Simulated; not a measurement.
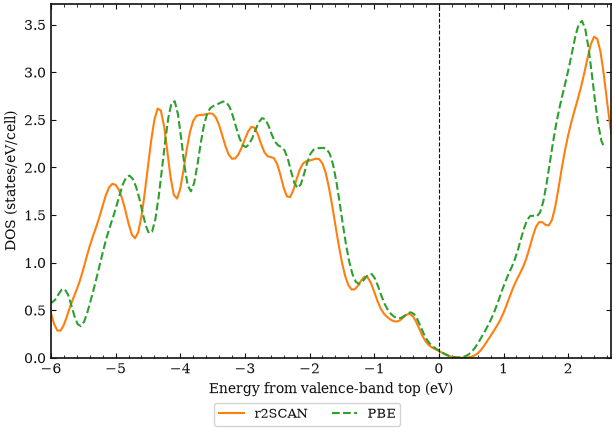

Total densities of states of BiB2Sb, space group R3m (No. 160), 4 atoms in the cell, uniaxial (z) strain −0.8%, by two methods on the same cell. The curves are built from the levels of the k mesh with Gaussians 0.3 eV wide, which also blur the band edges. Each is counted from its own valence-band top.

How do the methods compare?

Answer. r2SCAN gives a gap of 0.76 eV and PBE gives a gap of 0.64 eV. In the window shown, the tallest filled peak lies at −4.3 eV in r2SCAN and −4.1 eV in PBE.

Settings. r2SCAN: DFT, r2SCAN, plane waves, PAW, no spin polarisation, 8×8×8 k mesh, 500 eV cutoff. PBE: DFT, PBE, plane waves, PAW, no spin polarisation, 8×8×8 k mesh, 420 eV cutoff.

Spin-orbit coupling is left out, which matters for Bi and Sb.

Time and hardware: of two timed runs behind this (inputs of 4 atoms), the shorter took 6.8 s of wall time and the longer 17 s, on 4 threads of Arm Neoverse N1. The hosts were shared, so the times are rough. The program was a development build.
